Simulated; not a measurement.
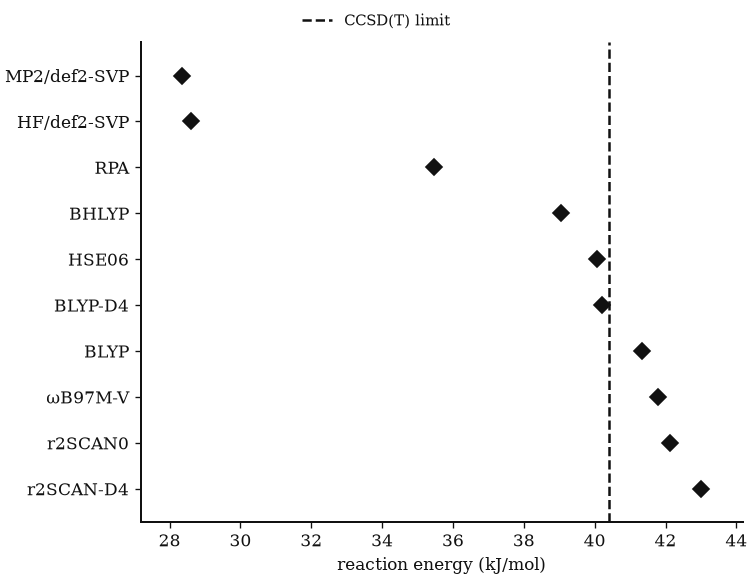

Electronic reaction energy of CH₅AlBrN ([CH3][Al]([NH2])[Br]) + CH₄BN (B1CN1) → C₂H₆BN (CC1BN1) + AlNH₃Br ([NH2][AlH][Br]) (SMILES in brackets) at several levels (functionals in def2-TZVPP unless a basis is named), isolated molecules at PBE0-D4 triple-zeta geometries, minima by their frequencies, no zero-point or thermal terms. The line is frozen-core CCSD(T) at the basis limit (MP2 extrapolated from triple and quadruple zeta, plus CCSD(T) less MP2 in a smaller set). RPA holds a correlation term that converges slowly with the basis, so part of the distance to the limit is basis error. No dispersion term is added to BHLYP, HSE06, BLYP and r2SCAN0. The distance of MP2/def2-SVP and HF/def2-SVP to the limit includes basis error.

**What do zero-point energy and temperature add?**

Zero-point change −2.3 kJ/mol; at 298.15 K and 1 bar the CCSD(T) limit plus thermal terms gives an enthalpy of reaction of 36.0 and a free energy of 41.3 kJ/mol (harmonic PBE0-D4 modes, ideal gas).

**Give the values.**

| level | kJ/mol | less CCSD(T) limit |
| --- | --- | --- |
| MP2/def2-SVP | 28.4 | −12.1 |
| HF/def2-SVP | 28.6 | −11.8 |
| RPA | 35.5 | −4.9 |
| BHLYP | 39.1 | −1.4 |
| HSE06 | 40.1 | −0.4 |
| BLYP-D4 | 40.2 | −0.2 |
| BLYP | 41.3 | 0.9 |
| ωB97M-V | 41.8 | 1.4 |
| r2SCAN0 | 42.1 | 1.7 |
| r2SCAN-D4 | 43.0 | 2.6 |
| CCSD(T) limit | 40.4 | 0.0 |

Caveats: no scalar relativity up to krypton; outer-core shells are correlated without core-valence functions, which makes the correlated values less sure.
